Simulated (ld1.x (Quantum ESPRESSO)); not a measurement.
# An ultrasoft potential for promethium, from input to tests

Do these settings give a usable potential? It is generated, then checked for transferability, scattering, ghosts and hardness.

Method: ld1.x (Quantum ESPRESSO) 7.5, LDA (PW92), scalar-relativistic.

### Step 1. Settings

Typed settings, in words:

```
element                 : promethium (Pm, Z = 61)
type                    : ultrasoft
frozen core             : [Kr] 4d10
valence charge          : 15
reference configuration : 4f5 5s2 5p6 5d0 6s1.5 6p0.5
partial waves           : 5s (bound): rcut 1.85, rcutus 1.90 bohr; 6s (bound): rcut 1.85, rcutus 1.90 bohr; 5p (bound): rcut 2.80, rcutus 3.05 bohr; 6p (bound): rcut 2.80, rcutus 3.05 bohr; 5d (bound, empty): rcut 2.35, rcutus 2.80 bohr; 5d channel at 2.2 Ry: rcut 2.35, rcutus 2.80 bohr; 4f (bound): rcut 1.40, rcutus 1.85 bohr; 4f channel at 1.15 Ry: rcut 1.40, rcutus 1.85 bohr
local potential         : all-electron potential smoothed inside 2.45 bohr (lloc = -1)
core correction         : a·sin(br)/r model core, default radius (core density twice the valence density)
augmentation charge     : PSQ, inside the norm-conserving radii
```

An earlier all-electron run gives the scale for the radii.

All-electron outer shells of the reference configuration (LDA (PW92), scalar-relativistic, ld1.x):

```json
{"shell": "4p", "level (eV)": "-236.80", "outermost node (bohr)": "0.31", "outermost maximum (bohr)": "0.58"}
{"shell": "4d", "level (eV)": "-123.27", "outermost node (bohr)": "0.29", "outermost maximum (bohr)": "0.60"}
{"shell": "5s", "level (eV)": "-42.65", "outermost node (bohr)": "0.70", "outermost maximum (bohr)": "1.29"}
{"shell": "5p", "level (eV)": "-23.41", "outermost node (bohr)": "0.75", "outermost maximum (bohr)": "1.46"}
{"shell": "6s", "level (eV)": "-4.06", "outermost node (bohr)": "1.73", "outermost maximum (bohr)": "3.63"}
{"shell": "4f", "level (eV)": "-2.98", "outermost node (bohr)": "–", "outermost maximum (bohr)": "0.64"}
{"shell": "5d", "level (eV)": "-2.45", "outermost node (bohr)": "0.86", "outermost maximum (bohr)": "2.20"}
{"shell": "6p", "level (eV)": "-1.58", "outermost node (bohr)": "2.09", "outermost maximum (bohr)": "4.96"}
```

### Step 2. Generation

File Pm.in:

```
 &input
   title='Pm', zed=61., rel=1, dft='PW', iswitch=3,
   config='[Xe] 4f5 5d0 6s1.5 6p0.5',
   nld=4, rlderiv=3.30, eminld=-5.0, emaxld=5.0, deld=0.02
 /
 &inputp
   pseudotype=3, tm=.true., lloc=-1, rcloc=2.45,
   nlcc=.true.,
   which_augfun='PSQ', rmatch_augfun_nc=.true.,
   file_pseudopw='Pm.UPF', file_wfcaegen='ae.wfc', file_wfcncgen='nc.wfc', file_beta='beta', file_chi='chi', file_wfcusgen='us.wfc'
 /
8
5S  1  0   2.00   0.00  1.85  1.90  0.0
6S  2  0   1.50   0.00  1.85  1.90  0.0
5P  2  1   6.00   0.00  2.80  3.05  0.0
6P  3  1   0.50   0.00  2.80  3.05  0.0
5D  3  2   0.00   0.00  2.35  2.80  0.0
5D  3  2   0.00   2.20  2.35  2.80  0.0
4F  4  3   5.00   0.00  1.40  1.85  0.0
4F  4  3   0.00   1.15  1.40  1.85  0.0
 &test
   configts(1)='4f5 5s2 5p6 5d0 6s1.5 6p0.5'
 /
```

Launch:

```console
$ ld1.x < Pm.in > Pm.out
```

Output in Pm.out (without the banner and most projector matrices):

```text
     Program LD1 v.7.5
     --------------------------- All-electron run ----------------------------

     Pm
     scalar relativistic calculation

     atomic number is 61.00
     dft =PW   lsd =0 sic =0 latt =0  beta=0.20 tr2=1.0E-14
     Exchange-correlation= PW
                           (   1   4   0   0   0   0   0)
     mesh =1259 r(mesh) = 100.89962 a.u. xmin = -7.00 dx = 0.01250
     1 Ry =  13.60569312 eV, c = 137.03599908

     n l     nl                  e(Ry)          e(Ha)          e(eV)
     1 0     1S 1( 2.00)     -3306.0290     -1653.0145    -44980.8159
     2 0     2S 1( 2.00)      -537.6351      -268.8175     -7314.8975
     2 1     2P 1( 6.00)      -480.3472      -240.1736     -6535.4569
     3 0     3S 1( 2.00)      -117.2365       -58.6182     -1595.0835
     3 1     3P 1( 6.00)       -99.2479       -49.6239     -1350.3359
     4 0     4S 1( 2.00)       -23.3114       -11.6557      -317.1678
     4 1     4P 1( 6.00)       -17.4044        -8.7022      -236.7986
     3 2     3D 1(10.00)       -74.5342       -37.2671     -1014.0900
     5 0     5S 1( 2.00)        -3.1348        -1.5674       -42.6505
     5 1     5P 1( 6.00)        -1.7204        -0.8602       -23.4074
     4 2     4D 1(10.00)        -9.0605        -4.5302      -123.2743
     4 3     4F 1( 5.00)        -0.2193        -0.1096        -2.9833
     5 2     5D 1( 0.00)        -0.1799        -0.0900        -2.4478
     6 0     6S 1( 1.50)        -0.2981        -0.1490        -4.0554
     6 1     6P 1( 0.50)        -0.1158        -0.0579        -1.5750

     final scf error:  5.4E-15 reached in  29 iterations

     Etot =  -20026.941913 Ry,  -10013.470957 Ha, -272480.425867 eV

     Ekin =   21356.865537 Ry,   10678.432768 Ha,  290574.958561 eV
     Encl =  -48707.913378 Ry,  -24353.956689 Ha, -662704.922079 eV
     Eh   =    7767.166293 Ry,    3883.583146 Ha,  105677.681015 eV
     Exc  =    -443.060365 Ry,    -221.530183 Ha,   -6028.143364 eV

     normalization and overlap integrals

     s(1S/1S) =  1.000000  <r> =   0.0232  <r2> =    0.0007  r(max) =   0.0148
     s(2S/2S) =  1.000000  <r> =   0.0990  <r2> =    0.0116  r(max) =   0.0843
     s(2P/2P) =  1.000000  <r> =   0.0871  <r2> =    0.0093  r(max) =   0.0673
     s(3S/3S) =  1.000000  <r> =   0.2608  <r2> =    0.0777  r(max) =   0.2379
     s(3P/3P) =  1.000000  <r> =   0.2590  <r2> =    0.0777  r(max) =   0.2350
     s(4S/4S) =  1.000000  <r> =   0.5932  <r2> =    0.3972  r(max) =   0.5497
     s(4P/4P) =  1.000000  <r> =   0.6282  <r2> =    0.4489  r(max) =   0.5779
     s(3D/3D) =  1.000000  <r> =   0.2363  <r2> =    0.0657  r(max) =   0.1924
     s(5S/5S) =  1.000000  <r> =   1.4387  <r2> =    2.3311  r(max) =   1.2861
     s(5P/5P) =  1.000000  <r> =   1.6939  <r2> =    3.2668  r(max) =   1.4574
     s(4D/4D) =  1.000000  <r> =   0.6887  <r2> =    0.5507  r(max) =   0.6000
     s(4F/4F) =  1.000000  <r> =   1.0621  <r2> =    1.5954  r(max) =   0.6387
     s(5D/5D) =  1.000000  <r> =   3.1826  <r2> =   12.5482  r(max) =   2.2015
     s(6S/6S) =  1.000000  <r> =   4.2671  <r2> =   20.6862  r(max) =   3.6296
     s(6P/6P) =  1.000000  <r> =   5.9227  <r2> =   40.1876  r(max) =   4.9611

     ------------------------ End of All-electron run ------------------------

     --------------------- Generating US pseudopotential ---------------------

      Generating local potential from pseudized AE potential:
      Matching radius rcloc =   2.4500

      Local pseudo, rcloc= 2.433 Estimated cut-off energy=     4.19 Ry

      Computing core charge for nlcc:

       r > 0.94 : true rho core
       r < 0.94 : rho core = a sin(br)/r    a=  27.29  b=   2.84

      Integrated core pseudo-charge :  11.79
      Wfc-us  5S rcutus= 1.895  Estimated cut-off energy=    14.50 Ry
      Wfc-us  6S rcutus= 1.895  Estimated cut-off energy=    25.95 Ry
      Wfc-us  5P rcutus= 3.047  Estimated cut-off energy=     9.40 Ry
      Wfc-us  6P rcutus= 3.047  Estimated cut-off energy=    17.64 Ry
      Wfc-us  5D rcutus= 2.827  Estimated cut-off energy=    14.16 Ry
      Wfc-us  5D rcutus= 2.827  Estimated cut-off energy=    26.77 Ry
      Wfc-us  4F rcutus= 1.848  Estimated cut-off energy=    46.67 Ry
      Wfc-us  4F rcutus= 1.848  Estimated cut-off energy=    80.19 Ry

     Q pseudized with Bessel functions
     Expected ecutrho=     299.1330 due to l1=  3   l2=  3

     ------------------- End of pseudopotential generation -------------------

     [... the all-electron block is printed once more ...]


     Computing logarithmic derivative in   3.30487
     Computing logarithmic derivative in   3.30487
     Computing the partial wave expansion
     R is outside the sphere for l=    0 j= 0.00
     R is outside the sphere for l=    0 j= 0.00
     R is outside the sphere for l=    1 j= 0.00
     R is outside the sphere for l=    1 j= 0.00
     R is outside the sphere for l=    2 j= 0.00
     R is outside the sphere for l=    2 j= 0.00
     R is outside the sphere for l=    3 j= 0.00
     R is outside the sphere for l=    3 j= 0.00

     ---------------------- Testing the pseudopotential ----------------------

     Pm
     scalar relativistic calculation

     atomic number is 61.00   valence charge is 15.00
     dft =PW   lsd =0 sic =0 latt =0  beta=0.20 tr2=1.0E-14
     mesh =1259 r(mesh) = 100.89962 xmin = -7.00 dx = 0.01250

     n l     nl             e AE (Ry)        e PS (Ry)    De AE-PS (Ry)
     4 3     4F   1( 5.00)       -0.21927       -0.21924       -0.00003
     1 0     5S   1( 2.00)       -3.13476       -3.13472       -0.00003
     2 1     5P   1( 6.00)       -1.72042       -1.72039       -0.00003
     3 2     5D   1( 0.00)       -0.17991       -0.17990       -0.00001
     2 0     6S   1( 1.50)       -0.29806       -0.29806       -0.00001
     3 1     6P   1( 0.50)       -0.11576       -0.11576       -0.00000

     eps = 3.1E-15  iter =  6

     Etot =  -20026.941913 Ry,  -10013.470957 Ha, -272480.425867 eV
     Etotps =  -167.665223 Ry,     -83.832611 Ha,   -2281.201571 eV

     Ekin =      26.142353 Ry,      13.071176 Ha,     355.684831 eV
     Encl =    -292.831129 Ry,    -146.415565 Ha,   -3984.170483 eV
     Ehrt =     127.514191 Ry,      63.757096 Ha,    1734.918953 eV
     Ecxc =     -48.492774 Ry,     -24.246387 Ha,    -659.777801 eV
     (Ecc =     -24.888763 Ry,     -12.444381 Ha,    -338.628869 eV)
     Epseu=      20.002136 Ry,      10.001068 Ha,     272.142930 eV

     ---------------------- End of pseudopotential test ----------------------
```

It took 1.6 s on 1 thread of Neoverse-V2, shared host. (Generation and the later configuration tests together.)

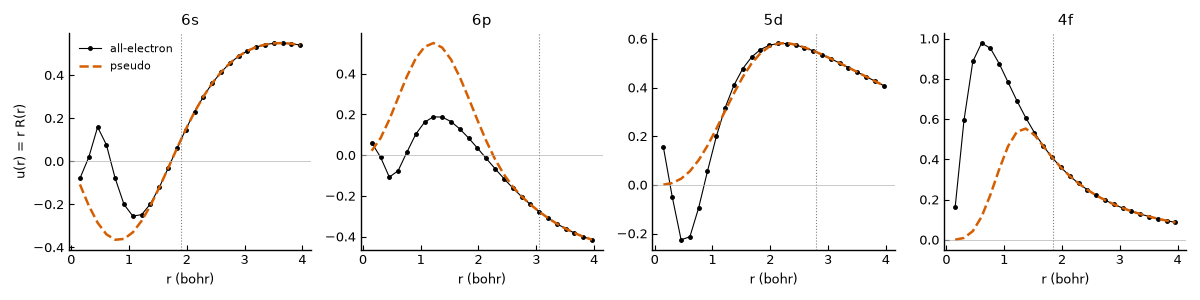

Bound waves of the atom and their pseudo partners (6s, 6p, 5d, 4f), with the matching radii dotted. The curves join 26 sampled radii, too few to resolve the innermost nodes.

### Step 3. Testing the new file in other configurations

File Pm.test.in:

```
 &input
   title='Pm', zed=61., rel=1, dft='PW', iswitch=2,
   config='[Xe] 4f5 5d0 6s1.5 6p0.5'
 /
 &test
   file_pseudo='Pm.UPF', nconf=10,
   configts(1)='4f5 5s2 5p6 5d0 6s1.5 6p0.5',
   configts(2)='4f5 5s2 5p6 5d0 6s2 6p0',
   configts(3)='4f5 5s2 5p6 5d0 6s1 6p0',
   configts(4)='4f5 5s2 5p6 5d0 6s0 6p0',
   configts(5)='4f3 5s2 5p6 5d0 6s0 6p0',
   configts(6)='4f4 5s2 5p6 5d1 6s2 6p0',
   configts(7)='4f5 5s2 5p6 5d1 6s0 6p0',
   configts(8)='4f5 5s2 5p6 5d0 6s1 6p1',
   configts(9)='4f5 5s2 5p6 5d0 6s1.5 6p0.5', lsdts(9)=1,
   configts(10)='4f5 5s2 5p6 5d0 6s2 6p0', lsdts(10)=1
 /
```

Launch:

```console
$ ld1.x < Pm.test.in > Pm.test.out
```

Pm.test.out, the pseudopotential blocks, each with the warnings that came before it:

```text
     ---------------------- Testing the pseudopotential ----------------------

     Pm
     scalar relativistic calculation

     atomic number is 61.00   valence charge is 15.00
     dft =PW   lsd =0 sic =0 latt =0  beta=0.20 tr2=1.0E-14
     mesh =1259 r(mesh) = 100.89962 xmin = -7.00 dx = 0.01250

     n l     nl             e AE (Ry)        e PS (Ry)    De AE-PS (Ry)
     4 3     4F   1( 5.00)       -0.21927       -0.21924       -0.00003
     1 0     5S   1( 2.00)       -3.13476       -3.13472       -0.00003
     2 1     5P   1( 6.00)       -1.72042       -1.72039       -0.00003
     3 2     5D   1( 0.00)       -0.17991       -0.17990       -0.00001
     2 0     6S   1( 1.50)       -0.29806       -0.29806       -0.00001
     3 1     6P   1( 0.50)       -0.11576       -0.11576       -0.00000

     eps = 3.1E-15  iter =  6

     Etot =  -20026.941914 Ry,  -10013.470957 Ha, -272480.425868 eV
     Etotps =  -167.665223 Ry,     -83.832611 Ha,   -2281.201571 eV

     Ekin =      26.142353 Ry,      13.071176 Ha,     355.684831 eV
     Encl =    -292.831129 Ry,    -146.415565 Ha,   -3984.170483 eV
     Ehrt =     127.514191 Ry,      63.757096 Ha,    1734.918953 eV
     Ecxc =     -48.492774 Ry,     -24.246387 Ha,    -659.777801 eV
     (Ecc =     -24.888763 Ry,     -12.444381 Ha,    -338.628869 eV)
     Epseu=      20.002136 Ry,      10.001068 Ha,     272.142930 eV

     ---------------------- End of pseudopotential test ----------------------

     Warning: n=3, l=2 expected 0 nodes, found 1
     ---------------------- Testing the pseudopotential ----------------------

     Pm
     scalar relativistic calculation

     atomic number is 61.00   valence charge is 15.00
     dft =PW   lsd =0 sic =0 latt =0  beta=0.20 tr2=1.0E-14
     mesh =1259 r(mesh) = 100.89962 xmin = -7.00 dx = 0.01250

     n l     nl             e AE (Ry)        e PS (Ry)    De AE-PS (Ry)
     4 3     4F   1( 5.00)       -0.17237       -0.16519       -0.00718  !
     1 0     5S   1( 2.00)       -3.08627       -3.08448       -0.00179
     2 1     5P   1( 6.00)       -1.67248       -1.67070       -0.00179
     3 2     5D   1( 0.00)       -0.14317       -0.14317        0.00000
     2 0     6S   1( 2.00)       -0.27034       -0.27056        0.00022
     3 1     6P   1( 0.00)       -0.09306       -0.09371        0.00065

     eps = 5.0E-15  iter = 15

     Etot =  -20027.031675 Ry,  -10013.515838 Ha, -272481.647137 eV
     Etotps =  -167.754911 Ry,     -83.877455 Ha,   -2282.421836 eV
     dEtot_ae =      -0.089762 Ry
     dEtot_ps =      -0.089688 Ry,   Delta E=      -0.000074 Ry

     Ekin =      25.563562 Ry,      12.781781 Ha,     347.809986 eV
     Encl =    -293.607611 Ry,    -146.803805 Ha,   -3994.735054 eV
     Ehrt =     128.248272 Ry,      64.124136 Ha,    1744.906630 eV
     Ecxc =     -48.554312 Ry,     -24.277156 Ha,    -660.615064 eV
     (Ecc =     -24.888763 Ry,     -12.444381 Ha,    -338.628869 eV)
     Epseu=      20.595178 Ry,      10.297589 Ha,     280.211666 eV

     ---------------------- End of pseudopotential test ----------------------

     ---------------------- Testing the pseudopotential ----------------------

     Pm
     scalar relativistic calculation

     atomic number is 61.00   valence charge is 15.00
     dft =PW   lsd =0 sic =0 latt =0  beta=0.20 tr2=1.0E-14
     mesh =1259 r(mesh) = 100.89962 xmin = -7.00 dx = 0.01250

     n l     nl             e AE (Ry)        e PS (Ry)    De AE-PS (Ry)
     4 3     4F   1( 5.00)       -0.61925       -0.61487       -0.00437
     1 0     5S   1( 2.00)       -3.53805       -3.53879        0.00074
     2 1     5P   1( 6.00)       -2.12259       -2.12186       -0.00074
     3 2     5D   1( 0.00)       -0.55056       -0.55167        0.00111
     2 0     6S   1( 1.00)       -0.62951       -0.62983        0.00033
     3 1     6P   1( 0.00)       -0.39792       -0.40018        0.00226

     eps = 3.2E-15  iter = 11

     Etot =  -20026.585585 Ry,  -10013.292792 Ha, -272475.577768 eV
     Etotps =  -167.308418 Ry,     -83.654209 Ha,   -2276.346997 eV
     dEtot_ae =       0.356329 Ry
     dEtot_ps =       0.356805 Ry,   Delta E=      -0.000476 Ry

     Ekin =      25.062639 Ry,      12.531319 Ha,     340.994569 eV
     Encl =    -286.802161 Ry,    -143.401080 Ha,   -3902.142189 eV
     Ehrt =     121.758597 Ry,      60.879298 Ha,    1656.610104 eV
     Ecxc =     -48.264906 Ry,     -24.132453 Ha,    -656.677506 eV
     (Ecc =     -24.888763 Ry,     -12.444381 Ha,    -338.628869 eV)
     Epseu=      20.937414 Ry,      10.468707 Ha,     284.868026 eV

     ---------------------- End of pseudopotential test ----------------------

     ---------------------- Testing the pseudopotential ----------------------

     Pm
     scalar relativistic calculation

     atomic number is 61.00   valence charge is 15.00
     dft =PW   lsd =0 sic =0 latt =0  beta=0.20 tr2=1.0E-14
     mesh =1259 r(mesh) = 100.89962 xmin = -7.00 dx = 0.01250

     n l     nl             e AE (Ry)        e PS (Ry)    De AE-PS (Ry)
     4 3     4F   1( 5.00)       -1.13763       -1.14388        0.00625  !
     1 0     5S   1( 2.00)       -4.06258       -4.07263        0.01005  !
     2 1     5P   1( 6.00)       -2.64257       -2.64851        0.00594  !
     3 2     5D   1( 0.00)       -1.01088       -1.01673        0.00584  !
     2 0     6S   1( 0.00)       -0.99959       -1.00128        0.00170
     3 1     6P   1( 0.00)       -0.70479       -0.71368        0.00889  !

     eps = 3.0E-15  iter = 12

     Etot =  -20025.766883 Ry,  -10012.883442 Ha, -272464.438765 eV
     Etotps =  -166.488658 Ry,     -83.244329 Ha,   -2265.193587 eV
     dEtot_ae =       1.175030 Ry
     dEtot_ps =       1.176565 Ry,   Delta E=      -0.001535 Ry

     Ekin =      24.083154 Ry,      12.041577 Ha,     327.667998 eV
     Encl =    -278.771131 Ry,    -139.385565 Ha,   -3792.874455 eV
     Ehrt =     114.600238 Ry,      57.300119 Ha,    1559.215675 eV
     Ecxc =     -47.955855 Ry,     -23.977928 Ha,    -652.472648 eV
     (Ecc =     -24.888763 Ry,     -12.444381 Ha,    -338.628869 eV)
     Epseu=      21.554936 Ry,      10.777468 Ha,     293.269842 eV

     ---------------------- End of pseudopotential test ----------------------
```

6 tests gave no usable energy difference (4f3 5s2 5p6 5d0 6s0 6p0; 4f4 5s2 5p6 5d1 6s2 6p0; 4f5 5s2 5p6 5d1 6s0 6p0; 4f5 5s2 5p6 5d0 6s1 6p1); the test run stopped with "negative rho".

The tests as a table, with energies relative to 4f5 5s2 5p6 5d0 6s1.5 6p0.5. A star marks tests that logged a warning.

| valence configuration | charge | ΔE all-electron (eV) | error AE − PS (meV) |
| --- | --- | --- | --- |
| 4f5 5s2 5p6 5d0 6s2 6p0 * | 0 | -1.221 | -1.0 |
| 4f5 5s2 5p6 5d0 6s1 6p0 | +1 | 4.848 | -6.5 |
| 4f5 5s2 5p6 5d0 6s0 6p0 | +2 | 15.987 | -21 |

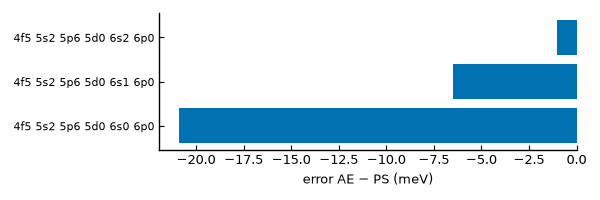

Error of the potential in each test configuration.

### Step 4. Logarithmic derivatives

Taken from the files of the generation run. The phase is arctan(r·u′/u) with u = r·R, unwrapped, with energies in Ry. A pole is an energy at which the radial function vanishes at the test radius. The pseudo phase is shifted by a multiple of π to meet the all-electron one at the reference energy. Levels narrower than the energy grid can be missing from the poles. Left out: p, d, where the overlap operator is not positive , so their phases aren't trusted. The last column is the largest difference on the grid between −1 and +1 Ry.

| channel | radius (bohr) | reference (Ry) | poles AE | poles PS | window around the reference with phases within 0.05 rad (Ry) | largest difference near zero (rad) |
| --- | --- | --- | --- | --- | --- | --- |
| s | 3.31 | -0.30 | -3.11, 1.67 | -3.11, 1.66 | below 3.6 | 0.001 |
| f | 3.31 | -0.22 | -0.19, 2.71 | -0.19, 2.72 | below 4.3 | 0.000 |

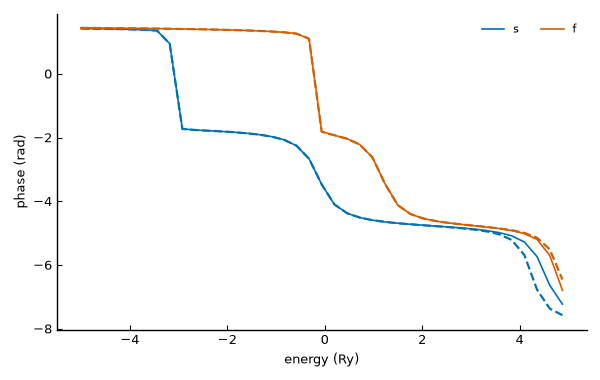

Phases by channel: all-electron solid, pseudo dashed.

### Step 5. Cutoff and ghost test in a Bessel basis

This step uses the generator's waves and projectors in a separate script. Basis: spherical Bessel functions vanishing at 20 bohr, q² up to the cutoff; potential fixed at the reference.

No cutoffs are read. The overlap operator is not positive in p, d (lowest eigenvalue -0.969), so the test is not defined there. The ghost test is not conclusive.

### Step 6. Outcome

| quantity | value |
| --- | --- |
| cutoffs | not determined |
| bound ghosts | not determined |
| largest test error (AE − PS) | -21 meV, for 4f5 5s2 5p6 5d0 6s0 6p0 (6 tests unsolved) |
| largest phase difference near zero energy, channels read | 0.001 rad |
| lowest eigenvalue of the overlap (Bessel basis) | -0.969 (d) |
| density cutoff estimated by the generator | 299 Ry |

**Reading.** The overlap operator is not positive definite in p, d, so a plane-wave run would break down once the basis is large enough. By total energies transferability is good where solved: the largest error is 21 meV on 16.0 eV, for 4f5 5s2 5p6 5d0 6s0 6p0. The test run broke off, so later configurations gave nothing; the verdict rests on few tests. No cutoffs are read. Ghosts could not be judged. Near zero energy the phases of the channels with partial waves that could be evaluated agree within 0.001 rad.
